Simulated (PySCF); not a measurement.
Geometry relaxation, with input and output: CH$_{7}$O$_{2}$Si (charge +1)

CH$_{7}$O$_{2}$Si, charge +1, computed with PBE0-D3(BJ)/def2-SVPD geometry optimisation, gas phase (PySCF 2.14.0).

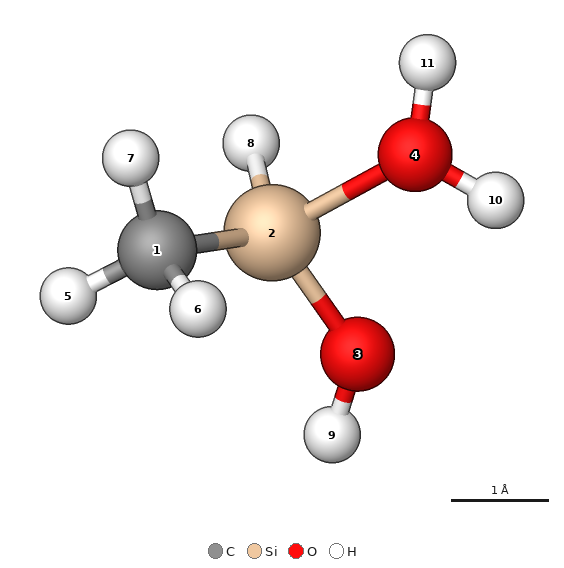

Figure 1. The starting structure (ball-and-stick view, seen at a tilt; atoms are numbered from 1 in the order of the input).

Input
```
{"job": {"xc": "PBE0", "basis": "def2-SVPD", "d3": "d3bj", "grid": 2, "kind": "geom"}, "charge": 1, "multiplicity": 1}
C     -0.326933    -0.256745     1.485006
Si    -0.475227    -0.162754    -0.381912
O      0.351331    -1.214390    -1.259214
O      0.760935     1.200684    -0.808371
H     -0.978828    -1.023556     1.896848
H      0.691031    -0.501052     1.791615
H     -0.600982     0.676522     1.970891
H     -1.651828     0.354348    -1.047606
H      0.248560    -2.160094    -1.334038
H      1.451164     0.949553    -1.440987
H      0.530777     2.137484    -0.872233
```

The first line tells a small driver script what to run in PySCF; the rest is the geometry in Å.

Run as:
```bash
OMP_NUM_THREADS=1 python <driver script> task.json out
```

What the program printed
```
step   0  E = -481.52257900  max force = 0.032981
step   1  E = -481.52328917  max force = 0.024692
step   2  E = -481.52532959  max force = 0.008510
step   3  E = -481.52562316  max force = 0.004203
step   4  E = -481.52588353  max force = 0.000597
step   5  E = -481.52589266  max force = 0.000411
optimisation converged
```

Trajectory as extended XYZ (Å, eV, eV/Å), 6 frames, from step=0 to step=5
```
11
Properties=species:S:1:pos:R:3:forces:R:3 step=0 energy=-13102.89677
C    -0.3269   -0.2567    1.4850   -0.1151  -0.0035  -0.9659
Si   -0.4752   -0.1628   -0.3819    0.4302   0.7547   1.6960
O     0.3513   -1.2144   -1.2592    0.6028  -0.6138  -0.6326
O     0.7609    1.2007   -0.8084   -0.3083  -0.2103   0.1389
H    -0.9788   -1.0236    1.8968   -0.3479  -0.3611   0.0896
H     0.6910   -0.5010    1.7916    0.3532  -0.0892  -0.1001
H    -0.6010    0.6765    1.9709   -0.1966   0.4668   0.0768
H    -1.6518    0.3543   -1.0476   -0.5936   0.2257  -0.1001
H     0.2486   -2.1601   -1.3340    0.0046  -0.3209  -0.0428
H     1.4512    0.9496   -1.4410    0.0946   0.0376  -0.1100
H     0.5308    2.1375   -0.8722    0.0762   0.1140  -0.0496
11
Properties=species:S:1:pos:R:3:forces:R:3 step=1 energy=-13102.91610
C    -0.6919   -0.4677    1.3000    0.5199   0.2436   0.1232
Si   -0.2858   -0.0007   -0.4307   -1.2697  -0.9754   0.2121
O     0.6293   -1.0327   -1.3098    0.1123   0.1333  -0.0879
O     1.0029    1.2539   -0.4714    0.5463   0.4993  -0.0674
H    -1.4564   -1.2553    1.3785   -0.0265   0.0093  -0.2545
H     0.2187   -0.8345    1.7983   -0.0447  -0.0085   0.1190
H    -1.0691    0.4040    1.8587   -0.0042  -0.0060  -0.0074
H    -1.3994    0.6609   -1.1417    0.1207   0.1100  -0.1566
H     0.4549   -1.9638   -1.4691    0.0023   0.0024   0.0125
H     1.7533    1.0289   -1.0532    0.0486  -0.0117   0.0541
H     0.8454    2.2119   -0.4612   -0.0048   0.0038   0.0529
11
Properties=species:S:1:pos:R:3:forces:R:3 step=2 energy=-13102.97162
C    -0.6778   -0.4483    1.3191    0.3637  -0.0274   0.1050
Si   -0.3183   -0.0540   -0.4306   -0.4376  -0.1068  -0.1347
O     0.6162   -1.0247   -1.3583   -0.0156  -0.0981   0.0832
O     0.9963    1.2300   -0.4644    0.2587   0.4095  -0.0234
H    -1.4480   -1.2310    1.3874   -0.0485  -0.0233  -0.0550
H     0.2235   -0.8060    1.8416   -0.0618  -0.0131   0.0145
H    -1.0612    0.4379    1.8498   -0.0308   0.0043  -0.0631
H    -1.4086    0.6323   -1.1585    0.0580   0.0124  -0.0340
H     0.4690   -1.9551   -1.5462    0.0121  -0.0245  -0.0051
H     1.7804    1.0375   -1.0123   -0.1091  -0.0767   0.0606
H     0.8304    2.1862   -0.4290    0.0107  -0.0564   0.0519
11
Properties=species:S:1:pos:R:3:forces:R:3 step=3 energy=-13102.97961
C    -0.6502   -0.4579    1.3024   -0.0675   0.1009   0.0918
Si   -0.3530   -0.0389   -0.4474    0.2161  -0.0447  -0.0007
O     0.5934   -1.0506   -1.3189   -0.0448   0.1070  -0.0789
O     0.9899    1.2664   -0.4532   -0.1069  -0.1351  -0.0580
H    -1.4236   -1.2415    1.3410   -0.0380  -0.0145   0.0696
H     0.2481   -0.8260    1.8206   -0.0116   0.0072  -0.1000
H    -1.0410    0.4183    1.8428   -0.0558  -0.0330   0.0400
H    -1.4156    0.6593   -1.2041    0.0293  -0.0300   0.0341
H     0.4453   -1.9870   -1.4761    0.0170   0.0109  -0.0014
H     1.7645    1.0382   -0.9969    0.0130   0.0722   0.0231
H     0.8442    2.2245   -0.4117    0.0493  -0.0408  -0.0196
11
Properties=species:S:1:pos:R:3:forces:R:3 step=4 energy=-13102.98669
C    -0.6597   -0.4524    1.3126    0.0096   0.0090   0.0050
Si   -0.3423   -0.0495   -0.4423    0.0152  -0.0090  -0.0025
O     0.5990   -1.0392   -1.3430   -0.0307   0.0204   0.0138
O     0.9916    1.2528   -0.4565   -0.0249  -0.0164  -0.0212
H    -1.4325   -1.2369    1.3673   -0.0017   0.0012   0.0115
H     0.2407   -0.8149    1.8286    0.0070  -0.0078  -0.0150
H    -1.0531    0.4267    1.8469   -0.0157  -0.0063  -0.0065
H    -1.4121    0.6446   -1.1883    0.0031   0.0020  -0.0024
H     0.4573   -1.9737   -1.5154    0.0134   0.0009   0.0016
H     1.7702    1.0377   -0.9992    0.0072   0.0093   0.0053
H     0.8428    2.2096   -0.4120    0.0176  -0.0036   0.0103
11
Properties=species:S:1:pos:R:3:forces:R:3 step=5 energy=-13102.98694
C    -0.6593   -0.4531    1.3118   -0.0022   0.0064   0.0030
Si   -0.3450   -0.0487   -0.4433    0.0182  -0.0147  -0.0038
O     0.5960   -1.0376   -1.3439   -0.0212   0.0005  -0.0022
O     0.9905    1.2512   -0.4580   -0.0132   0.0201  -0.0188
H    -1.4310   -1.2384    1.3695    0.0025  -0.0003   0.0032
H     0.2437   -0.8152    1.8234    0.0045  -0.0016  -0.0051
H    -1.0538    0.4249    1.8470   -0.0051  -0.0037   0.0002
H    -1.4149    0.6459   -1.1885    0.0039   0.0049  -0.0018
H     0.4582   -1.9730   -1.5150    0.0090   0.0017   0.0027
H     1.7731    1.0408   -0.9968   -0.0038  -0.0154   0.0043
H     0.8445    2.2080   -0.4077    0.0073   0.0019   0.0183
```

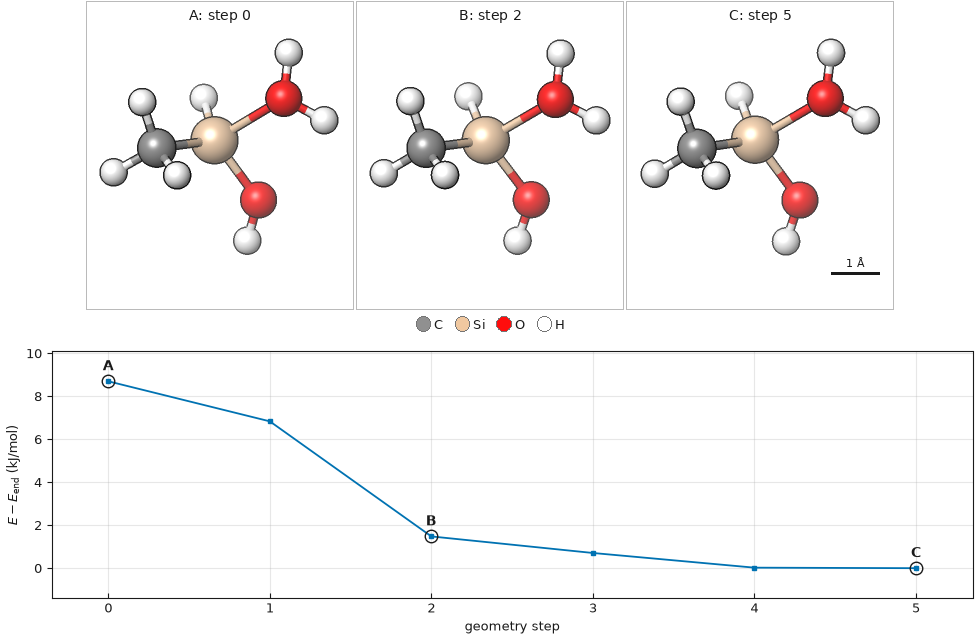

Figure 2. Frames of the relaxation (ball-and-stick view, seen at a tilt) above the curves, on which the letters mark them (steps are counted from 0).

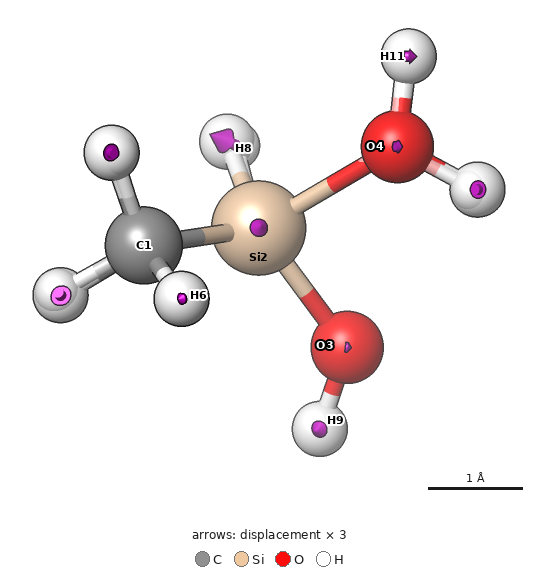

Figure 3. Start (faint) and end (solid) with the displacements as pink arrows, magnified 3 times (ball-and-stick view, seen at a tilt). The two geometries are laid on each other by the best rigid fit. The energy falls by 8.70 kJ/mol in 5 geometry steps. The largest force component goes from 1.7 to 0.021 eV/Å. H8 moves most after the best rigid fit: 0.13 Å. Largest moves by element: H 0.13 Å, Si 0.07 Å, O 0.04 Å, C 0.01 Å. Among the contacts that change: C1–Si2 1.875 → 1.828 Å, Si2–O3 1.600 → 1.635 Å, Si2–H8 1.447 → 1.477 Å, Si2–O4 1.889 → 1.864 Å. Among the angles that change: C1–Si2–H8 122.7° → 117.6°, C1–Si2–O4 102.1° → 106.6°, Si2–O3–H9 129.7° → 127.2°. (Atoms are counted from 1 in the order of the input.)

Results in brief

```json
{"quantity": "outcome", "value": "converged"}
{"quantity": "total energy", "value": "−481.525893 hartree"}
{"quantity": "point group", "value": "C1"}
{"quantity": "hardware", "value": "1 CPU thread, shared host"}
{"quantity": "wall time", "value": "83 s"}
{"quantity": "peak memory", "value": "0.58 GiB"}
```

Hardware: one thread of Arm Neoverse N1. The machine was shared with other jobs.
